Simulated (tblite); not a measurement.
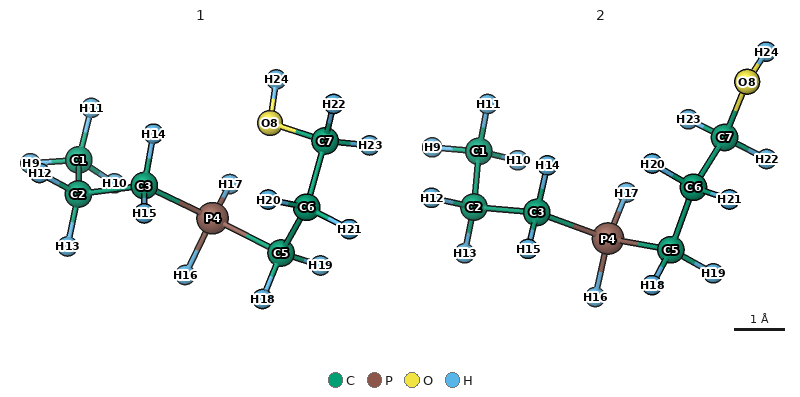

Two geometries of C₆H₁₆OP (charge +1), drawn at one scale. One is the start of a relaxation, the other its converged end. The picture is a ball-and-stick view, seen at a tilt.

Level of theory: GFN2-xTB geometry optimisation, gas phase (tblite). 

Which geometry has the lower energy?

Answer. Structure 1 is the relaxed one. The largest move after the best rigid fit is that of H22, 2.20 Å. By element the largest moves are H 2.20 Å, O 2.08 Å, C 0.57 Å, P 0.42 Å. Some distances before and after: P4–O8 4.594 → 2.340 Å, P4–H17 1.406 → 1.368 Å, C2–H12 1.106 → 1.091 Å, C5–C6 1.511 → 1.526 Å. Bond angles that change, for instance: C3–P4–C5 102.4° → 115.9°, C5–P4–H16 111.9° → 101.1°, C3–P4–H16 111.3° → 102.2°. Among other motions, groups turn about C6–C7 by about 135°, P4–C5 by about 25°. After 229 geometry steps the energy has fallen by 90.2 kJ/mol.

The GFN2-xTB geometry optimisation behind this (24 atoms in its input) took 8.2 s on one thread of Intel Xeon at 2.5 GHz, with a peak memory of 0.18 GiB. The host was shared with other jobs, which can slow a run.
